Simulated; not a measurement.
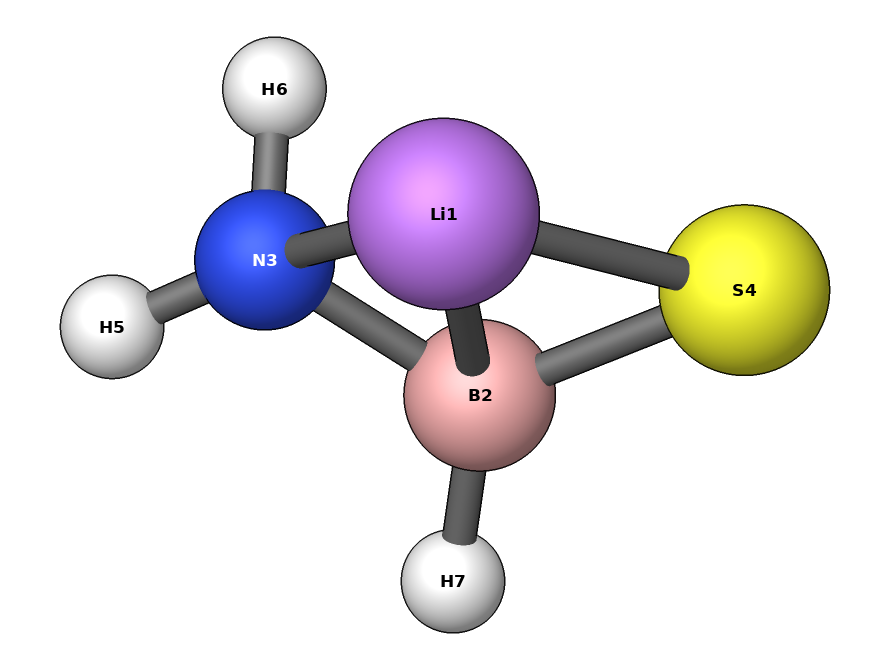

The questions are on Mulliken charges. The geometry was computed by an optimisation with PBE0-D4/def2-TZVP. No frequency run is at hand to confirm it as a minimum. Method: RKS PBE0-D4/def2-TZVP.

**Which atom carries the highest charge (most positive or least negative)?**

Li1 (0.65 e).

**And the lowest?**

N3 (−0.64 e).

Give the Mulliken charges atom by atom.

| atom | value (e) |
| --- | --- |
| Li1 | 0.65 |
| B2 | 0.00 |
| N3 | −0.64 |
| S4 | −0.54 |
| H5 | 0.25 |
| H6 | 0.28 |
| H7 | 0.00 |

Mulliken values depend strongly on the basis set and can even reverse the polarity of a bond.

The PBE0-D4/def2-TZVP run behind this (7 atoms in its input) took 24 s on 2 threads of Arm Neoverse V2. The host was shared, so the time is rough. The program was a development build.
